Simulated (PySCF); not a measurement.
# How the numerical set-up moves the result for SiB⁻ (triplet)

Which parts of the numerical set-up matter for SiB⁻ (triplet)? Each run edits the base script.

The runs use PySCF 2.14.0; each script names its method and basis.

1 further run of the same task is left out (it didn't finish).

## 1. Starting geometry

SiB⁻ (triplet): 2 atoms, charge -1, spin multiplicity 3.

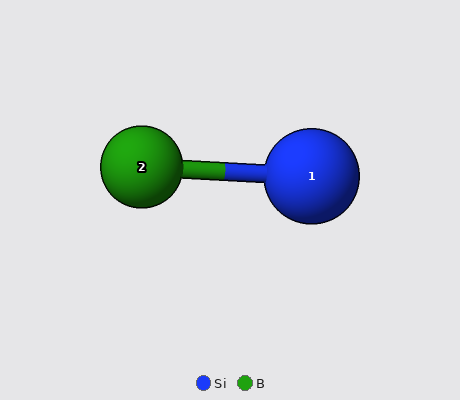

The starting geometry (silicon blue, boron green); atoms are numbered from 1 in the order of the file.

## 2. Base script

Contents of input.py:

```python
from pyscf import gto, scf

mol = gto.M(
    atom='Si 0 0 0; B 0 0 1.827',
    basis='pcseg-1',
    charge=-1,
    spin=2,
    verbose=4,
)
mf = scf.UHF(mol)
mf.kernel()
mf.analyze()
print('orbital energies (hartree):', [e[max(0, n-3):n+3].round(4) for e, n in zip(mf.mo_energy, mol.nelec)])
```

Started as:

```bash
> python input.py
```

Its log is not repeated here.

In short: E(SCF) = -313.439170 Eh, ⟨S²⟩ = 2.337.

⟨S²⟩ = 2.34 against 2.00 for a pure state: the determinant is spin-contaminated. The bond length is a typed value, not an optimised one. The dipole of an ion depends on the origin. The triplet is typed in the script; nothing here shows that it is the ground state.

## 3. 6-311++g**

Variant 1 changes basis set: pcseg-1 → 6-311++g**.

input.py, as its differences from that of step 2:

```diff
@@ -4,3 +4,3 @@
     atom='Si 0 0 0; B 0 0 1.827',
-    basis='pcseg-1',
+    basis='6-311++g**',
     charge=-1,
```

Started as:

```bash
> python input.py
```

The log of the run:

```text
PySCF version 2.14.0

[INPUT] verbose = 4
[INPUT] num. atoms = 2
[INPUT] num. electrons = 20
[INPUT] charge = -1
[INPUT] spin (= nelec alpha-beta = 2S) = 2
[INPUT] symmetry False subgroup None
[INPUT] Mole.unit = angstrom
[INPUT] Symbol           X                Y                Z      unit          X                Y                Z       unit  Magmom
[INPUT]  1 Si     0.000000000000   0.000000000000   0.000000000000 AA    0.000000000000   0.000000000000   0.000000000000 Bohr   0.0
[INPUT]  2 B      0.000000000000   0.000000000000   1.827000000000 AA    0.000000000000   0.000000000000   3.452529629580 Bohr   0.0

nuclear repulsion = 20.2749889241379
number of shells = 24
number of NR pGTOs = 84
number of NR cGTOs = 52
basis = 6-311++g**
ecp = {}

******** <class 'pyscf.scf.uhf.UHF'> ********
method = UHF
initial guess = minao
damping factor = 0
level_shift factor = 0
DIIS = <class 'pyscf.scf.diis.CDIIS'>
diis_start_cycle = 1
diis_space = 8
diis_damp = 0
SCF conv_tol = 1e-09
SCF conv_tol_grad = None
SCF max_cycles = 50
direct_scf = True
direct_scf_tol = 1e-13
number electrons alpha = 11  beta = 9
Set gradient conv threshold to 3.16228e-05
init E= -313.418493281575
[... the frontier-level lines of each cycle are left out ...]

cycle= 1 E= -313.448075920512  delta_E= -0.0296  |g|= 0.113  |ddm|= 0.991
cycle= 2 E= -313.466589581751  delta_E= -0.0185  |g|= 0.0486  |ddm|= 0.541
cycle= 3 E= -313.472134073585  delta_E= -0.00554  |g|= 0.0322  |ddm|= 0.211
cycle= 4 E= -313.474798953731  delta_E= -0.00266  |g|= 0.0204  |ddm|= 0.12
cycle= 5 E= -313.476801353573  delta_E= -0.002  |g|= 0.0157  |ddm|= 0.101
cycle= 6 E= -313.478880446625  delta_E= -0.00208  |g|= 0.0116  |ddm|= 0.14
cycle= 7 E= -313.479976777191  delta_E= -0.0011  |g|= 0.00976  |ddm|= 0.0765
cycle= 8 E= -313.480828345184  delta_E= -0.000852  |g|= 0.00917  |ddm|= 0.0465
cycle= 9 E= -313.481844460629  delta_E= -0.00102  |g|= 0.0086  |ddm|= 0.0586
cycle= 10 E= -313.484111975165  delta_E= -0.00227  |g|= 0.00538  |ddm|= 0.279
cycle= 11 E= -313.483893992922  delta_E= 0.000218  |g|= 0.00432  |ddm|= 0.119
cycle= 12 E= -313.484199718463  delta_E= -0.000306  |g|= 0.0012  |ddm|= 0.0753
cycle= 13 E= -313.484172998986  delta_E= 2.67e-05  |g|= 0.00195  |ddm|= 0.0238
cycle= 14 E= -313.484207853312  delta_E= -3.49e-05  |g|= 0.000927  |ddm|= 0.0142
cycle= 15 E= -313.484217426183  delta_E= -9.57e-06  |g|= 0.00014  |ddm|= 0.0128
cycle= 16 E= -313.484217360175  delta_E= 6.6e-08  |g|= 0.000141  |ddm|= 0.00338
cycle= 17 E= -313.484217602675  delta_E= -2.42e-07  |g|= 2.43e-05  |ddm|= 0.00213
cycle= 18 E= -313.484217605853  delta_E= -3.18e-09  |g|= 9.29e-06  |ddm|= 0.00028
cycle= 19 E= -313.484217606331  delta_E= -4.79e-10  |g|= 3.87e-06  |ddm|= 8.61e-05
Extra cycle  E= -313.484217606378  delta_E= -4.71e-11  |g|= 2.54e-06  |ddm|= 1.51e-05
converged SCF energy = -313.484217606378  <S^2> = 2.3275317  2S+1 = 3.2109386
**** SCF Summaries ****
Total Energy =                        -313.484217606378138
Nuclear Repulsion Energy =              20.274988924137929
One-electron Energy =                 -478.008306893788983
Two-electron Energy =                  144.249100363272902
Two-electron Coulomb Energy =          168.568580051819424
DFT Exchange-Correlation Energy =      -24.319479688546522
**** MO energy ****
                             alpha | beta                alpha | beta
MO #1   energy= -68.5585626666227  | -68.5578577248739  occ= 1 | 1
MO #2   energy= -7.42849237479902  | -7.4006716647107   occ= 1 | 1
MO #3   energy= -5.9047892250949   | -5.90391972856543  occ= 1 | 1
MO #4   energy= -4.01266493672752  | -4.01168407581477  occ= 1 | 1
MO #5   energy= -4.01025645119709  | -4.00476487308783  occ= 1 | 1
MO #6   energy= -4.00162461470912  | -4.00301364605199  occ= 1 | 1
MO #7   energy= -0.513972118391536 | -0.412868552849005 occ= 1 | 1
MO #8   energy= -0.260274656383654 | -0.155215282695688 occ= 1 | 1
MO #9   energy= -0.120484408929783 | -0.0539035034584845 occ= 1 | 1
MO #10  energy= -0.105326520277656 | 0.175228085822573  occ= 1 | 0
MO #11  energy= -0.0897591205223874 | 0.183289399702143  occ= 1 | 0
MO #12  energy= 0.189432200751084  | 0.191700486160762  occ= 0 | 0
MO #13  energy= 0.20029524224387   | 0.219419366687616  occ= 0 | 0
MO #14  energy= 0.206250158321336  | 0.21962544789184   occ= 0 | 0
MO #15  energy= 0.208028914968529  | 0.226568663762032  occ= 0 | 0
MO #16  energy= 0.217477476028741  | 0.242445357332187  occ= 0 | 0
MO #17  energy= 0.227125184249928  | 0.260848036448591  occ= 0 | 0
MO #18  energy= 0.237793148164493  | 0.30547541205532   occ= 0 | 0
MO #19  energy= 0.299433054780891  | 0.321968550163732  occ= 0 | 0
MO #20  energy= 0.312181242445709  | 0.370902104040944  occ= 0 | 0
MO #21  energy= 0.319075019812476  | 0.387838123421093  occ= 0 | 0
MO #22  energy= 0.423967590874156  | 0.441390033097461  occ= 0 | 0
MO #23  energy= 0.56966497151133   | 0.582765582480952  occ= 0 | 0
MO #24  energy= 0.59129502241682   | 0.601214076675938  occ= 0 | 0
MO #25  energy= 0.598494905139205  | 0.642382897031256  occ= 0 | 0
MO #26  energy= 0.723442511728401  | 0.752676107011454  occ= 0 | 0
MO #27  energy= 0.732212325028562  | 0.797212137649841  occ= 0 | 0
MO #28  energy= 0.737665131289827  | 0.799293583296736  occ= 0 | 0
MO #29  energy= 0.757955656614646  | 0.849745538996005  occ= 0 | 0
MO #30  energy= 0.932525214975213  | 0.951129565652273  occ= 0 | 0
MO #31  energy= 0.966980573925327  | 1.02779693976598   occ= 0 | 0
MO #32  energy= 0.989915532971769  | 1.02966570072917   occ= 0 | 0
MO #33  energy= 1.01768895050561   | 1.0308181957491    occ= 0 | 0
MO #34  energy= 1.01911425029051   | 1.03840907627927   occ= 0 | 0
MO #35  energy= 1.2602832812779    | 1.33637592132746   occ= 0 | 0
MO #36  energy= 1.26037516971344   | 1.33702665417809   occ= 0 | 0
MO #37  energy= 1.29513142717105   | 1.35105885597494   occ= 0 | 0
MO #38  energy= 1.5199524095505    | 1.58439378607156   occ= 0 | 0
MO #39  energy= 1.53700800923542   | 1.59017366965616   occ= 0 | 0
MO #40  energy= 1.67610554193613   | 1.68978922975063   occ= 0 | 0
MO #41  energy= 1.69376406105815   | 1.69274895402917   occ= 0 | 0
MO #42  energy= 1.70624963057738   | 1.70058212554515   occ= 0 | 0
MO #43  energy= 1.86971616529522   | 1.92291794168014   occ= 0 | 0
MO #44  energy= 2.3405878099912    | 2.38271350716461   occ= 0 | 0
MO #45  energy= 2.34773105395802   | 2.39151233441837   occ= 0 | 0
MO #46  energy= 2.62424793455537   | 2.67705537246744   occ= 0 | 0
MO #47  energy= 6.18470826556862   | 6.18668573548808   occ= 0 | 0
MO #48  energy= 12.4010135256976   | 12.4045568327113   occ= 0 | 0
MO #49  energy= 12.4130663209522   | 12.4090605722832   occ= 0 | 0
MO #50  energy= 12.5177577181709   | 12.5231035381954   occ= 0 | 0
MO #51  energy= 15.1379028641387   | 15.1615446942662   occ= 0 | 0
MO #52  energy= 143.970065328427   | 143.970442010834   occ= 0 | 0

To work with the spin densities directly, `use mulliken_meta_spin()` only printing them here.

 ** Mulliken spin pop alpha/beta on meta-lowdin orthogonal AOs **
 ** Mulliken Spin Density (per AO)  **
spin_pop of  0 Si 1s       -0.00000
spin_pop of  0 Si 2s       -0.00000
spin_pop of  0 Si 3s       -0.01499
spin_pop of  0 Si 4s        0.01330
spin_pop of  0 Si 5s        0.00077
spin_pop of  0 Si 6s        0.00057
spin_pop of  0 Si 7s        0.00005
spin_pop of  0 Si 2px      -0.00000
spin_pop of  0 Si 2py       0.00001
spin_pop of  0 Si 2pz       0.00000
spin_pop of  0 Si 3px      -0.47476
spin_pop of  0 Si 3py       0.39900
spin_pop of  0 Si 3pz       0.05623
spin_pop of  0 Si 4px      -0.02190
spin_pop of  0 Si 4py       0.00176
spin_pop of  0 Si 4pz       0.00121
spin_pop of  0 Si 5px      -0.00339
spin_pop of  0 Si 5py       0.00106
spin_pop of  0 Si 5pz      -0.00075
spin_pop of  0 Si 6px      -0.00089
spin_pop of  0 Si 6py       0.00042
spin_pop of  0 Si 6pz      -0.00001
spin_pop of  0 Si 7px      -0.00017
spin_pop of  0 Si 7py       0.00012
spin_pop of  0 Si 7pz      -0.00000
spin_pop of  0 Si 3dxy      0.00000
spin_pop of  0 Si 3dyz      0.00386
spin_pop of  0 Si 3dz^2     0.00033
spin_pop of  0 Si 3dxz      0.00334
spin_pop of  0 Si 3dx2-y2    0.00000
spin_pop of  1 B 1s        0.00003
spin_pop of  1 B 2s        0.28992
spin_pop of  1 B 3s        0.01368
spin_pop of  1 B 4s        0.00205
spin_pop of  1 B 5s        0.00227
spin_pop of  1 B 2px       0.53274
spin_pop of  1 B 2py       0.53117
spin_pop of  1 B 2pz       0.63616
spin_pop of  1 B 3px       0.01582
spin_pop of  1 B 3py       0.01174
spin_pop of  1 B 3pz       0.00006
spin_pop of  1 B 4px      -0.00010
spin_pop of  1 B 4py       0.00022
spin_pop of  1 B 4pz      -0.00009
spin_pop of  1 B 5px      -0.00249
spin_pop of  1 B 5py       0.00124
spin_pop of  1 B 5pz      -0.00131
spin_pop of  1 B 3dxy     -0.00000
spin_pop of  1 B 3dyz      0.00098
spin_pop of  1 B 3dz^2     0.00051
spin_pop of  1 B 3dxz      0.00021
spin_pop of  1 B 3dx2-y2   -0.00001
 ** Mulliken Spin Density (per atom)  **
spin density of  0 Si =     -0.03481
spin density of  1 B =      2.03481
 ** Mulliken pop alpha/beta on meta-lowdin orthogonal AOs **
 ** Mulliken pop       alpha | beta **
pop of  0 Si 1s        0.99998 | 0.99998
pop of  0 Si 2s        0.99997 | 0.99997
pop of  0 Si 3s        0.80542 | 0.82041
pop of  0 Si 4s        0.02274 | 0.00944
pop of  0 Si 5s        0.00090 | 0.00013
pop of  0 Si 6s        0.00071 | 0.00014
pop of  0 Si 7s        0.00009 | 0.00004
pop of  0 Si 2px       1.00000 | 1.00000
pop of  0 Si 2py       0.99999 | 0.99999
pop of  0 Si 2pz       1.00000 | 1.00000
pop of  0 Si 3px       0.29460 | 0.76936
pop of  0 Si 3py       0.43814 | 0.03915
pop of  0 Si 3pz       0.60912 | 0.55289
pop of  0 Si 4px       0.00156 | 0.02346
pop of  0 Si 4py       0.00296 | 0.00120
pop of  0 Si 4pz       0.00299 | 0.00178
pop of  0 Si 5px       0.00175 | 0.00514
pop of  0 Si 5py       0.00133 | 0.00026
pop of  0 Si 5pz       0.00076 | 0.00151
pop of  0 Si 6px       0.00070 | 0.00159
pop of  0 Si 6py       0.00050 | 0.00008
pop of  0 Si 6pz       0.00026 | 0.00027
pop of  0 Si 7px       0.00024 | 0.00040
pop of  0 Si 7py       0.00014 | 0.00002
pop of  0 Si 7pz       0.00009 | 0.00010
pop of  0 Si 3dxy      0.00013 | 0.00013
pop of  0 Si 3dyz      0.00387 | 0.00001
pop of  0 Si 3dz^2     0.00357 | 0.00324
pop of  0 Si 3dxz      0.00363 | 0.00028
pop of  0 Si 3dx2-y2    0.00059 | 0.00059
pop of  1 B 1s        0.99998 | 0.99995
pop of  1 B 2s        0.77179 | 0.48187
pop of  1 B 3s        0.01370 | 0.00002
pop of  1 B 4s        0.00259 | 0.00054
pop of  1 B 5s        0.00316 | 0.00088
pop of  1 B 2px       0.67721 | 0.14447
pop of  1 B 2py       0.53852 | 0.00735
pop of  1 B 2pz       0.75536 | 0.11920
pop of  1 B 3px       0.01713 | 0.00131
pop of  1 B 3py       0.01181 | 0.00007
pop of  1 B 3pz       0.00296 | 0.00290
pop of  1 B 4px       0.00033 | 0.00043
pop of  1 B 4py       0.00025 | 0.00002
pop of  1 B 4pz       0.00007 | 0.00016
pop of  1 B 5px       0.00231 | 0.00481
pop of  1 B 5py       0.00148 | 0.00024
pop of  1 B 5pz       0.00077 | 0.00208
pop of  1 B 3dxy      0.00000 | 0.00001
pop of  1 B 3dyz      0.00100 | 0.00002
pop of  1 B 3dz^2     0.00226 | 0.00175
pop of  1 B 3dxz      0.00055 | 0.00034
pop of  1 B 3dx2-y2    0.00002 | 0.00003
In total            11.00000 | 9.00000
 ** Mulliken atomic charges   ( Nelec_alpha | Nelec_beta ) **
charge of  0Si =     -0.42832  (     7.19676      7.23156 )
charge of  1B =     -0.57168  (     3.80324      1.76844 )

WARN: System has nonzero charge -1; the dipole moment is origin-dependent.
Location of origin: [0. 0. 0.]

Dipole moment(X, Y, Z, Debye): -0.00000, -0.00000, -3.25651
orbital energies (hartree): [array([-0.1205, -0.1053, -0.0898,  0.1894,  0.2003,  0.2063]), array([-0.4129, -0.1552, -0.0539,  0.1752,  0.1833,  0.1917])]
```

Run time: 1.4 s. Hardware: 1 thread, shared host.

Result: E(SCF) = -313.484218 Eh (-1.2258 eV from the base), ⟨S²⟩ = 2.328.

⟨S²⟩ = 2.33 against 2.00 for a pure state: the determinant is spin-contaminated.

(Continued in part 2 of 2.)
